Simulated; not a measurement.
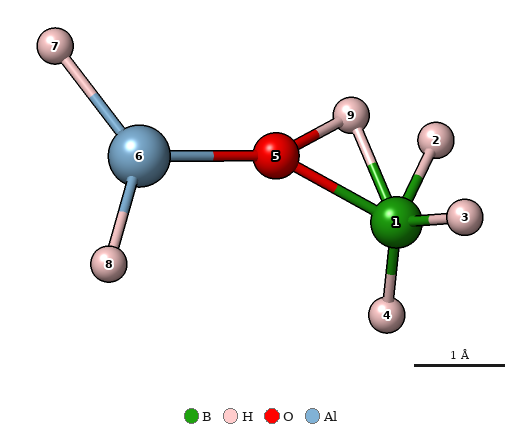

Figure 1. The starting structure (ball-and-stick view, seen at a tilt; atoms are numbered from 1 in the order of the input). Sticks mark near contacts.

## AlBH6O: molecular dynamics (part 1 of 3)

The run: molecular dynamics of AlBH6O. Method and program: RKS PBE0-D4/def2-SVP.

It belongs to a series of runs on one base structure; here: dynamics from the highest image of the converged band. Figures and captions count atoms from 1; the log counts them from 0 in places.

## Input file
```yaml
crystal:
  periodic: [false, false, false]
  atoms:
    - { symbol: B, position_ang: [-0.094208, -0.12413, 0.206331] }
    - { symbol: H, position_ang: [0.547481, -0.027462, 1.384821] }
    - { symbol: H, position_ang: [0.695939, 0.25499, -0.629715] }
    - { symbol: H, position_ang: [-1.142022, 0.466079, 0.351614] }
    - { symbol: O, position_ang: [-0.219098, -1.669796, 0.300928] }
    - { symbol: Al, position_ang: [-0.822304, -3.109092, -0.413251] }
    - { symbol: H, position_ang: [-0.539718, -4.440409, 0.388589] }
    - { symbol: H, position_ang: [-1.598311, -2.991964, -1.784409] }
    - { symbol: H, position_ang: [0.333543, -1.028818, 1.197791] }
basis:
  gaussian: { orbitals: def2-SVP }
hamiltonian:
  xc: pbe0
  dispersion: d4
md:
  timestep: 0.5
  n_steps: 200
  ensemble: nve
  temperature: 100.0
  initial_velocities: maxwell_boltzmann
  seed: 8362
```

Hardware: 2 threads of Arm Neoverse V2, 24 GiB of memory available, shared host.

Launched with:
```bash
dft run input.yaml --threads 2 --pin off --max-ram 3072MiB --backend cpu --events-out ev --progress --plain --runs-dir out
```

## What the program printed
```
Engine: dft, aarch64-unknown-linux-gnu
Functional definition: PBE0
  parameter a = 0.25
  parameter kappa = 0.804
  parameter beta = 0.06672455060314922
  exchange = (1 - a)*pbe_x(kappa = kappa, mu = beta*pi^2/3) + a*exact_x
  correlation = pbe_c(beta = beta)
800 factors; integrals over basis functions are off by at most 3.5e-4 eV
mean field evaluation 1: about -9402.6929 eV, gradient 4.4e1 eV
mean field evaluation 2: about -9392.5118 eV, gradient 8.5e1 eV
mean field evaluation 4: about -9406.6428 eV, gradient 2.5e0 eV
mean field evaluation 8: about -9406.6578 eV, gradient 4.0e-2 eV
mean field -9406.65778214 eV, -345.6882974320 hartree, gradient 3.7e-5 eV, S^2 0.000000; 0 other end points of the search recorded, 0 dependent functions left out
the calculation of the forces begins
reference -9406.65781359 eV, -345.6882985877 hartree; 16, 16 occupied and 60, 60 virtual orbitals, 800 factors
md step     0: t =     0.00 fs  T =   100.0 K  F+E_penalty+E_count = -9406.75858458 eV  E_kin = 0.090482 eV  conserved = -9406.66810258 eV  (23 SCF iters)
these checks for a lower state are left out or cut short: starts, cluster_reference, orbital_swaps, neighbouring_geometries, increment
800 factors; integrals over basis functions are off by at most 3.6e-4 eV
mean field evaluation 16: about -9406.6581 eV, gradient 5.0e-4 eV
mean field -9406.65607243 eV, -345.6882346012 hartree, gradient 3.2e-5 eV, S^2 0.000000; 0 other end points of the search recorded, 0 dependent functions left out
the calculation of the forces begins
reference -9406.65610392 eV, -345.6882357584 hartree; 16, 16 occupied and 60, 60 virtual orbitals, 800 factors
md step     1: t =     0.50 fs  T =    98.1 K  F+E_penalty+E_count = -9406.75686441 eV  E_kin = 0.088785 eV  conserved = -9406.66807909 eV  (23 SCF iters)
[... from here on the SCF iterations and repeated set-up lines of each step are left out, up to the last step ...]
md step     2: t =     1.00 fs  T =    92.6 K  F+E_penalty+E_count = -9406.75184117 eV  E_kin = 0.083816 eV  conserved = -9406.66802493 eV  (23 SCF iters)
md step     3: t =     1.50 fs  T =    84.4 K  F+E_penalty+E_count = -9406.74435041 eV  E_kin = 0.076400 eV  conserved = -9406.66795057 eV  (21 SCF iters)
md step     4: t =     2.00 fs  T =    74.8 K  F+E_penalty+E_count = -9406.73555467 eV  E_kin = 0.067686 eV  conserved = -9406.66786864 eV  (21 SCF iters)
md step     5: t =     2.50 fs  T =    65.2 K  F+E_penalty+E_count = -9406.72674473 eV  E_kin = 0.058953 eV  conserved = -9406.66779141 eV  (21 SCF iters)
md step     6: t =     3.00 fs  T =    56.8 K  F+E_penalty+E_count = -9406.71914007 eV  E_kin = 0.051410 eV  conserved = -9406.66772991 eV  (21 SCF iters)
md step     7: t =     3.50 fs  T =    50.9 K  F+E_penalty+E_count = -9406.71371402 eV  E_kin = 0.046022 eV  conserved = -9406.66769209 eV  (21 SCF iters)
md step     8: t =     4.00 fs  T =    47.9 K  F+E_penalty+E_count = -9406.71106694 eV  E_kin = 0.043385 eV  conserved = -9406.66768182 eV  (21 SCF iters)
md step     9: t =     4.50 fs  T =    48.3 K  F+E_penalty+E_count = -9406.71136235 eV  E_kin = 0.043664 eV  conserved = -9406.66769882 eV  (21 SCF iters)
md step    10: t =     5.00 fs  T =    51.5 K  F+E_penalty+E_count = -9406.71433262 eV  E_kin = 0.046594 eV  conserved = -9406.66773848 eV  (21 SCF iters)
md step    11: t =     5.50 fs  T =    57.0 K  F+E_penalty+E_count = -9406.71935483 eV  E_kin = 0.051563 eV  conserved = -9406.66779206 eV  (22 SCF iters)
md step    12: t =     6.00 fs  T =    63.8 K  F+E_penalty+E_count = -9406.72558906 eV  E_kin = 0.057741 eV  conserved = -9406.66784823 eV  (21 SCF iters)
md step    13: t =     6.50 fs  T =    71.0 K  F+E_penalty+E_count = -9406.73215924 eV  E_kin = 0.064265 eV  conserved = -9406.66789466 eV  (23 SCF iters)
md step    14: t =     7.00 fs  T =    77.8 K  F+E_penalty+E_count = -9406.73834898 eV  E_kin = 0.070429 eV  conserved = -9406.66791991 eV  (23 SCF iters)
md step    15: t =     7.50 fs  T =    83.8 K  F+E_penalty+E_count = -9406.74377893 eV  E_kin = 0.075862 eV  conserved = -9406.66791674 eV  (23 SCF iters)
md step    16: t =     8.00 fs  T =    89.1 K  F+E_penalty+E_count = -9406.74852592 eV  E_kin = 0.080643 eV  conserved = -9406.66788249 eV  (22 SCF iters)
md step    17: t =     8.50 fs  T =    94.3 K  F+E_penalty+E_count = -9406.75316073 eV  E_kin = 0.085340 eV  conserved = -9406.66782113 eV  (22 SCF iters)
md step    18: t =     9.00 fs  T =   100.5 K  F+E_penalty+E_count = -9406.75868800 eV  E_kin = 0.090946 eV  conserved = -9406.66774234 eV  (22 SCF iters)
md step    19: t =     9.50 fs  T =   109.1 K  F+E_penalty+E_count = -9406.76639877 eV  E_kin = 0.098739 eV  conserved = -9406.66766001 eV  (23 SCF iters)
md step    20: t =    10.00 fs  T =   121.6 K  F+E_penalty+E_count = -9406.77766010 eV  E_kin = 0.110070 eV  conserved = -9406.66759035 eV  (23 SCF iters)
md step    21: t =    10.50 fs  T =   139.4 K  F+E_penalty+E_count = -9406.79367227 eV  E_kin = 0.126121 eV  conserved = -9406.66755117 eV  (23 SCF iters)
md step    22: t =    11.00 fs  T =   163.2 K  F+E_penalty+E_count = -9406.81521283 eV  E_kin = 0.147652 eV  conserved = -9406.66756112 eV  (23 SCF iters)
md step    23: t =    11.50 fs  T =   193.1 K  F+E_penalty+E_count = -9406.84237832 eV  E_kin = 0.174739 eV  conserved = -9406.66763900 eV  (23 SCF iters)
md step    24: t =    12.00 fs  T =   228.3 K  F+E_penalty+E_count = -9406.87434572 eV  E_kin = 0.206548 eV  conserved = -9406.66779744 eV  (23 SCF iters, 3 dispersion substeps)
md step    25: t =    12.50 fs  T =   266.6 K  F+E_penalty+E_count = -9406.90925461 eV  E_kin = 0.241229 eV  conserved = -9406.66802529 eV  (23 SCF iters, 3 dispersion substeps)
md step    26: t =    13.00 fs  T =   305.3 K  F+E_penalty+E_count = -9406.94446445 eV  E_kin = 0.276206 eV  conserved = -9406.66825835 eV  (23 SCF iters, 3 dispersion substeps)
md step    27: t =    13.50 fs  T =   341.7 K  F+E_penalty+E_count = -9406.97757496 eV  E_kin = 0.309212 eV  conserved = -9406.66836262 eV  (22 SCF iters, 3 dispersion substeps)
md step    28: t =    14.00 fs  T =   376.0 K  F+E_penalty+E_count = -9407.00836033 eV  E_kin = 0.340174 eV  conserved = -9406.66818630 eV  (22 SCF iters, 3 dispersion substeps)
md step    29: t =    14.50 fs  T =   412.1 K  F+E_penalty+E_count = -9407.04063073 eV  E_kin = 0.372899 eV  conserved = -9406.66773209 eV  (22 SCF iters, 3 dispersion substeps)
md step    30: t =    15.00 fs  T =   457.7 K  F+E_penalty+E_count = -9407.08145623 eV  E_kin = 0.414149 eV  conserved = -9406.66730724 eV  (22 SCF iters, 3 dispersion substeps)
md step    31: t =    15.50 fs  T =   518.7 K  F+E_penalty+E_count = -9407.13672993 eV  E_kin = 0.469353 eV  conserved = -9406.66737725 eV  (22 SCF iters, 3 dispersion substeps)
md step    32: t =    16.00 fs  T =   593.5 K  F+E_penalty+E_count = -9407.20508679 eV  E_kin = 0.536968 eV  conserved = -9406.66811851 eV  (22 SCF iters, 3 dispersion substeps)
md step    33: t =    16.50 fs  T =   670.3 K  F+E_penalty+E_count = -9407.27560211 eV  E_kin = 0.606456 eV  conserved = -9406.66914644 eV  (21 SCF iters, 3 dispersion substeps)
md step    34: t =    17.00 fs  T =   733.3 K  F+E_penalty+E_count = -9407.33340871 eV  E_kin = 0.663547 eV  conserved = -9406.66986195 eV  (23 SCF iters, 3 dispersion substeps)
md step    35: t =    17.50 fs  T =   771.9 K  F+E_penalty+E_count = -9407.36837449 eV  E_kin = 0.698416 eV  conserved = -9406.66995868 eV  (23 SCF iters, 3 dispersion substeps)
md step    36: t =    18.00 fs  T =   784.8 K  F+E_penalty+E_count = -9407.37967560 eV  E_kin = 0.710138 eV  conserved = -9406.66953734 eV  (23 SCF iters, 3 dispersion substeps)
md step    37: t =    18.50 fs  T =   779.8 K  F+E_penalty+E_count = -9407.37443378 eV  E_kin = 0.705539 eV  conserved = -9406.66889438 eV  (23 SCF iters, 3 dispersion substeps)
md step    38: t =    19.00 fs  T =   768.1 K  F+E_penalty+E_count = -9407.36327062 eV  E_kin = 0.694964 eV  conserved = -9406.66830650 eV  (22 SCF iters, 3 dispersion substeps)
md step    39: t =    19.50 fs  T =   760.4 K  F+E_penalty+E_count = -9407.35597363 eV  E_kin = 0.688030 eV  conserved = -9406.66794338 eV  (22 SCF iters, 3 dispersion substeps)
md step    40: t =    20.00 fs  T =   763.5 K  F+E_penalty+E_count = -9407.35869996 eV  E_kin = 0.690823 eV  conserved = -9406.66787695 eV  (22 SCF iters, 3 dispersion substeps)
md step    41: t =    20.50 fs  T =   778.7 K  F+E_penalty+E_count = -9407.37270956 eV  E_kin = 0.704596 eV  conserved = -9406.66811309 eV  (23 SCF iters, 3 dispersion substeps)
md step    42: t =    21.00 fs  T =   801.9 K  F+E_penalty+E_count = -9407.39421235 eV  E_kin = 0.725606 eV  conserved = -9406.66860624 eV  (21 SCF iters, 3 dispersion substeps)
md step    43: t =    21.50 fs  T =   824.3 K  F+E_penalty+E_count = -9407.41512767 eV  E_kin = 0.745881 eV  conserved = -9406.66924694 eV  (21 SCF iters, 3 dispersion substeps)
md step    44: t =    22.00 fs  T =   834.5 K  F+E_penalty+E_count = -9407.42493282 eV  E_kin = 0.755098 eV  conserved = -9406.66983453 eV  (21 SCF iters, 3 dispersion substeps)
md step    45: t =    22.50 fs  T =   822.1 K  F+E_penalty+E_count = -9407.41393123 eV  E_kin = 0.743845 eV  conserved = -9406.67008574 eV  (21 SCF iters, 3 dispersion substeps)
md step    46: t =    23.00 fs  T =   782.4 K  F+E_penalty+E_count = -9407.37766214 eV  E_kin = 0.707909 eV  conserved = -9406.66975358 eV  (22 SCF iters, 3 dispersion substeps)
md step    47: t =    23.50 fs  T =   720.2 K  F+E_penalty+E_count = -9407.32054508 eV  E_kin = 0.651680 eV  conserved = -9406.66886479 eV  (22 SCF iters, 3 dispersion substeps)
md step    48: t =    24.00 fs  T =   649.3 K  F+E_penalty+E_count = -9407.25532868 eV  E_kin = 0.587460 eV  conserved = -9406.66786870 eV  (22 SCF iters, 3 dispersion substeps)
md step    49: t =    24.50 fs  T =   584.8 K  F+E_penalty+E_count = -9407.19647500 eV  E_kin = 0.529100 eV  conserved = -9406.66737522 eV  (22 SCF iters, 3 dispersion substeps)
md step    50: t =    25.00 fs  T =   534.7 K  F+E_penalty+E_count = -9407.15136361 eV  E_kin = 0.483763 eV  conserved = -9406.66760064 eV  (22 SCF iters, 3 dispersion substeps)
md step    51: t =    25.50 fs  T =   496.0 K  F+E_penalty+E_count = -9407.11701002 eV  E_kin = 0.448831 eV  conserved = -9406.66817921 eV  (21 SCF iters, 3 dispersion substeps)
md step    52: t =    26.00 fs  T =   460.2 K  F+E_penalty+E_count = -9407.08501067 eV  E_kin = 0.416429 eV  conserved = -9406.66858159 eV  (22 SCF iters, 3 dispersion substeps)
md step    53: t =    26.50 fs  T =   420.6 K  F+E_penalty+E_count = -9407.04916966 eV  E_kin = 0.380604 eV  conserved = -9406.66856543 eV  (22 SCF iters, 3 dispersion substeps)
md step    54: t =    27.00 fs  T =   377.0 K  F+E_penalty+E_count = -9407.00936901 eV  E_kin = 0.341150 eV  conserved = -9406.66821885 eV  (22 SCF iters, 3 dispersion substeps)
md step    55: t =    27.50 fs  T =   334.7 K  F+E_penalty+E_count = -9406.97061166 eV  E_kin = 0.302854 eV  conserved = -9406.66775773 eV  (22 SCF iters, 3 dispersion substeps)
md step    56: t =    28.00 fs  T =   301.2 K  F+E_penalty+E_count = -9406.93989278 eV  E_kin = 0.272528 eV  conserved = -9406.66736519 eV  (22 SCF iters, 3 dispersion substeps)
md step    57: t =    28.50 fs  T =   283.1 K  F+E_penalty+E_count = -9406.92332747 eV  E_kin = 0.256181 eV  conserved = -9406.66714642 eV  (23 SCF iters, 3 dispersion substeps)
md step    58: t =    29.00 fs  T =   284.3 K  F+E_penalty+E_count = -9406.92437752 eV  E_kin = 0.257231 eV  conserved = -9406.66714627 eV  (23 SCF iters, 3 dispersion substeps)
md step    59: t =    29.50 fs  T =   304.7 K  F+E_penalty+E_count = -9406.94304677 eV  E_kin = 0.275676 eV  conserved = -9406.66737028 eV  (22 SCF iters, 3 dispersion substeps)
md step    60: t =    30.00 fs  T =   340.4 K  F+E_penalty+E_count = -9406.97577878 eV  E_kin = 0.307994 eV  conserved = -9406.66778510 eV  (22 SCF iters, 3 dispersion substeps)
md step    61: t =    30.50 fs  T =   384.3 K  F+E_penalty+E_count = -9407.01605655 eV  E_kin = 0.347760 eV  conserved = -9406.66829626 eV  (22 SCF iters, 3 dispersion substeps)
md step    62: t =    31.00 fs  T =   428.0 K  F+E_penalty+E_count = -9407.05598524 eV  E_kin = 0.387257 eV  conserved = -9406.66872841 eV  (22 SCF iters, 3 dispersion substeps)
md step    63: t =    31.50 fs  T =   464.4 K  F+E_penalty+E_count = -9407.08904582 eV  E_kin = 0.420185 eV  conserved = -9406.66886068 eV  (23 SCF iters, 3 dispersion substeps)
md step    64: t =    32.00 fs  T =   491.6 K  F+E_penalty+E_count = -9407.11334508 eV  E_kin = 0.444775 eV  conserved = -9406.66856973 eV  (22 SCF iters, 3 dispersion substeps)
md step    65: t =    32.50 fs  T =   514.1 K  F+E_penalty+E_count = -9407.13318487 eV  E_kin = 0.465158 eV  conserved = -9406.66802649 eV  (21 SCF iters, 3 dispersion substeps)
md step    66: t =    33.00 fs  T =   540.0 K  F+E_penalty+E_count = -9407.15630464 eV  E_kin = 0.488609 eV  conserved = -9406.66769590 eV  (22 SCF iters, 3 dispersion substeps)
md step    67: t =    33.50 fs  T =   573.8 K  F+E_penalty+E_count = -9407.18717390 eV  E_kin = 0.519215 eV  conserved = -9406.66795906 eV  (21 SCF iters, 3 dispersion substeps)
md step    68: t =    34.00 fs  T =   611.2 K  F+E_penalty+E_count = -9407.22175341 eV  E_kin = 0.553053 eV  conserved = -9406.66870061 eV  (22 SCF iters, 3 dispersion substeps)
md step    69: t =    34.50 fs  T =   640.9 K  F+E_penalty+E_count = -9407.24926396 eV  E_kin = 0.579856 eV  conserved = -9406.66940796 eV  (22 SCF iters, 3 dispersion substeps)
md step    70: t =    35.00 fs  T =   651.9 K  F+E_penalty+E_count = -9407.25953267 eV  E_kin = 0.589876 eV  conserved = -9406.66965700 eV  (22 SCF iters, 3 dispersion substeps)
md step    71: t =    35.50 fs  T =   640.8 K  F+E_penalty+E_count = -9407.24921397 eV  E_kin = 0.579822 eV  conserved = -9406.66939176 eV  (22 SCF iters, 3 dispersion substeps)
md step    72: t =    36.00 fs  T =   612.2 K  F+E_penalty+E_count = -9407.22277366 eV  E_kin = 0.553951 eV  conserved = -9406.66882297 eV  (22 SCF iters, 3 dispersion substeps)
md step    73: t =    36.50 fs  T =   576.0 K  F+E_penalty+E_count = -9407.18941390 eV  E_kin = 0.521201 eV  conserved = -9406.66821256 eV  (22 SCF iters, 3 dispersion substeps)
md step    74: t =    37.00 fs  T =   542.9 K  F+E_penalty+E_count = -9407.15902205 eV  E_kin = 0.491270 eV  conserved = -9406.66775254 eV  (22 SCF iters, 3 dispersion substeps)
md step    75: t =    37.50 fs  T =   521.1 K  F+E_penalty+E_count = -9407.13905588 eV  E_kin = 0.471507 eV  conserved = -9406.66754936 eV  (22 SCF iters, 3 dispersion substeps)
md step    76: t =    38.00 fs  T =   514.0 K  F+E_penalty+E_count = -9407.13274873 eV  E_kin = 0.465102 eV  conserved = -9406.66764642 eV  (21 SCF iters, 3 dispersion substeps)
md step    77: t =    38.50 fs  T =   519.8 K  F+E_penalty+E_count = -9407.13838653 eV  E_kin = 0.470352 eV  conserved = -9406.66803416 eV  (22 SCF iters, 3 dispersion substeps)
md step    78: t =    39.00 fs  T =   531.5 K  F+E_penalty+E_count = -9407.14953622 eV  E_kin = 0.480906 eV  conserved = -9406.66863037 eV  (22 SCF iters, 3 dispersion substeps)
md step    79: t =    39.50 fs  T =   538.5 K  F+E_penalty+E_count = -9407.15652420 eV  E_kin = 0.487285 eV  conserved = -9406.66923895 eV  (22 SCF iters, 3 dispersion substeps)
md step    80: t =    40.00 fs  T =   530.7 K  F+E_penalty+E_count = -9407.14969741 eV  E_kin = 0.480155 eV  conserved = -9406.66954268 eV  (22 SCF iters, 3 dispersion substeps)
md step    81: t =    40.50 fs  T =   503.0 K  F+E_penalty+E_count = -9407.12437284 eV  E_kin = 0.455142 eV  conserved = -9406.66923097 eV  (22 SCF iters, 3 dispersion substeps)
md step    82: t =    41.00 fs  T =   460.9 K  F+E_penalty+E_count = -9407.08533114 eV  E_kin = 0.417025 eV  conserved = -9406.66830660 eV  (22 SCF iters, 3 dispersion substeps)
md step    83: t =    41.50 fs  T =   418.9 K  F+E_penalty+E_count = -9407.04637390 eV  E_kin = 0.379060 eV  conserved = -9406.66731356 eV  (22 SCF iters, 3 dispersion substeps)
md step    84: t =    42.00 fs  T =   392.4 K  F+E_penalty+E_count = -9407.02210553 eV  E_kin = 0.355094 eV  conserved = -9406.66701139 eV  (22 SCF iters, 3 dispersion substeps)
md step    85: t =    42.50 fs  T =   386.1 K  F+E_penalty+E_count = -9407.01698615 eV  E_kin = 0.349375 eV  conserved = -9406.66761138 eV  (23 SCF iters, 3 dispersion substeps)
md step    86: t =    43.00 fs  T =   390.9 K  F+E_penalty+E_count = -9407.02225453 eV  E_kin = 0.353710 eV  conserved = -9406.66854414 eV  (22 SCF iters, 3 dispersion substeps)
md step    87: t =    43.50 fs  T =   392.2 K  F+E_penalty+E_count = -9407.02392552 eV  E_kin = 0.354830 eV  conserved = -9406.66909580 eV  (22 SCF iters, 3 dispersion substeps)
md step    88: t =    44.00 fs  T =   380.5 K  F+E_penalty+E_count = -9407.01326136 eV  E_kin = 0.344245 eV  conserved = -9406.66901622 eV  (22 SCF iters, 3 dispersion substeps)
md step    89: t =    44.50 fs  T =   356.3 K  F+E_penalty+E_count = -9406.99092747 eV  E_kin = 0.322422 eV  conserved = -9406.66850528 eV  (22 SCF iters, 3 dispersion substeps)
md step    90: t =    45.00 fs  T =   327.7 K  F+E_penalty+E_count = -9406.96442102 eV  E_kin = 0.296528 eV  conserved = -9406.66789299 eV  (22 SCF iters, 3 dispersion substeps)
md step    91: t =    45.50 fs  T =   304.7 K  F+E_penalty+E_count = -9406.94313971 eV  E_kin = 0.275712 eV  conserved = -9406.66742787 eV  (22 SCF iters, 3 dispersion substeps)
md step    92: t =    46.00 fs  T =   295.3 K  F+E_penalty+E_count = -9406.93439258 eV  E_kin = 0.267155 eV  conserved = -9406.66723776 eV  (22 SCF iters, 3 dispersion substeps)
md step    93: t =    46.50 fs  T =   302.7 K  F+E_penalty+E_count = -9406.94120924 eV  E_kin = 0.273846 eV  conserved = -9406.66736324 eV  (22 SCF iters, 3 dispersion substeps)
md step    94: t =    47.00 fs  T =   324.7 K  F+E_penalty+E_count = -9406.96160389 eV  E_kin = 0.293820 eV  conserved = -9406.66778374 eV  (22 SCF iters, 3 dispersion substeps)
md step    95: t =    47.50 fs  T =   354.3 K  F+E_penalty+E_count = -9406.98896095 eV  E_kin = 0.320555 eV  conserved = -9406.66840602 eV  (22 SCF iters, 3 dispersion substeps)
md step    96: t =    48.00 fs  T =   380.9 K  F+E_penalty+E_count = -9407.01369443 eV  E_kin = 0.344667 eV  conserved = -9406.66902712 eV  (22 SCF iters, 3 dispersion substeps)
md step    97: t =    48.50 fs  T =   394.9 K  F+E_penalty+E_count = -9407.02661979 eV  E_kin = 0.357287 eV  conserved = -9406.66933238 eV  (22 SCF iters, 3 dispersion substeps)
md step    98: t =    49.00 fs  T =   392.1 K  F+E_penalty+E_count = -9407.02382813 eV  E_kin = 0.354796 eV  conserved = -9406.66903183 eV  (22 SCF iters, 3 dispersion substeps)
md step    99: t =    49.50 fs  T =   378.6 K  F+E_penalty+E_count = -9407.01076002 eV  E_kin = 0.342593 eV  conserved = -9406.66816664 eV  (22 SCF iters, 3 dispersion substeps)
md step   100: t =    50.00 fs  T =   368.8 K  F+E_penalty+E_count = -9407.00101621 eV  E_kin = 0.333707 eV  conserved = -9406.66730875 eV  (22 SCF iters, 3 dispersion substeps)
md step   101: t =    50.50 fs  T =   376.2 K  F+E_penalty+E_count = -9407.00757549 eV  E_kin = 0.340389 eV  conserved = -9406.66718654 eV  (22 SCF iters, 3 dispersion substeps)
md step   102: t =    51.00 fs  T =   402.6 K  F+E_penalty+E_count = -9407.03223105 eV  E_kin = 0.364302 eV  conserved = -9406.66792904 eV  (22 SCF iters, 3 dispersion substeps)
```

Run time: the PBE0-D4/def2-SVP dynamics run behind this (9 atoms in its input) took 3.2 min (wall time) on 2 threads of Arm Neoverse V2. The machine was shared, so the time is rough. The program was a development build.
